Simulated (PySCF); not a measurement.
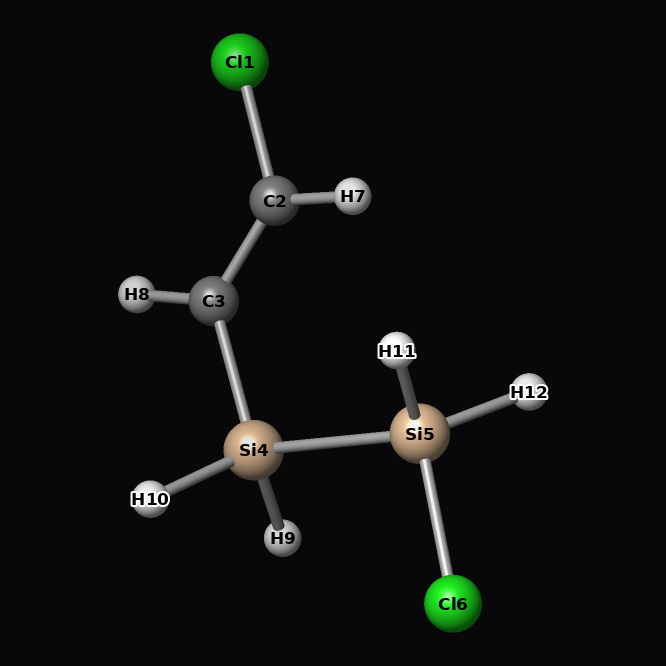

The geometry was computed by an optimisation with PBE0-D3(BJ)/def2-SVP. No frequency run is at hand to confirm it as a minimum. Electric field gradients from the ground-state density, B3LYP/cc-pVTZ (PySCF 2.14.0), non-relativistic apart from any core potentials.

Give the largest field-gradient component, the quadrupole coupling constant and the asymmetry for 35Cl at Cl1 (Q = −81.7 mb), 35Cl at Cl6 (Q = −81.7 mb).

```csv
atom,V_zz (a.u.),e²qQ/h (MHz),η
Cl1,3.465,−66.5,0.16
Cl6,2.125,−40.8,0.01
```

Time and hardware: the B3LYP/cc-pVTZ indirect spin-spin coupling run behind this (12 atoms in its input) needed 2.8 min of wall time on one thread of Arm Neoverse V1, with a peak memory of 1 GiB. The host was shared, so the time is rough.
